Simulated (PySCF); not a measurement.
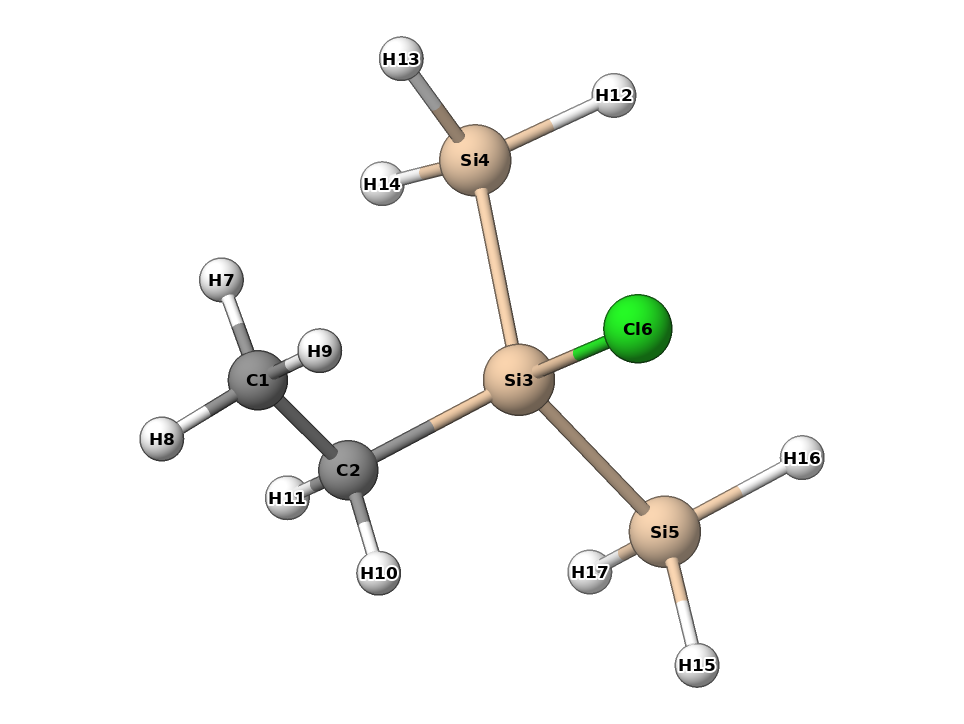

The geometry was computed by an optimisation with PBE0-D3(BJ)/def2-SVP. No frequency run is at hand to confirm it as a minimum. Method: B3LYP/pcJ-1 indirect spin-spin coupling, non-relativistic, gas phase (PySCF 2.14.0). Isotopes: 13C, 1H, 29Si.

Give the spin–spin coupling constants of these pairs, with the number of bonds between them: Si5/H15, Si3/H13, Si3/H16, Si4/Si5, Si4/H17.

```
    pair  bonds apart  J (Hz)
Si5, H15            1  −213.9
Si3, H13            2    −3.6
Si3, H16            2    −7.4
Si4, Si5            2    14.9
Si4, H17            3     1.0
```

The B3LYP/pcJ-1 indirect spin-spin coupling run behind this (17 atoms in its input) needed 2.3 min (wall time) on one thread (processor not recorded).
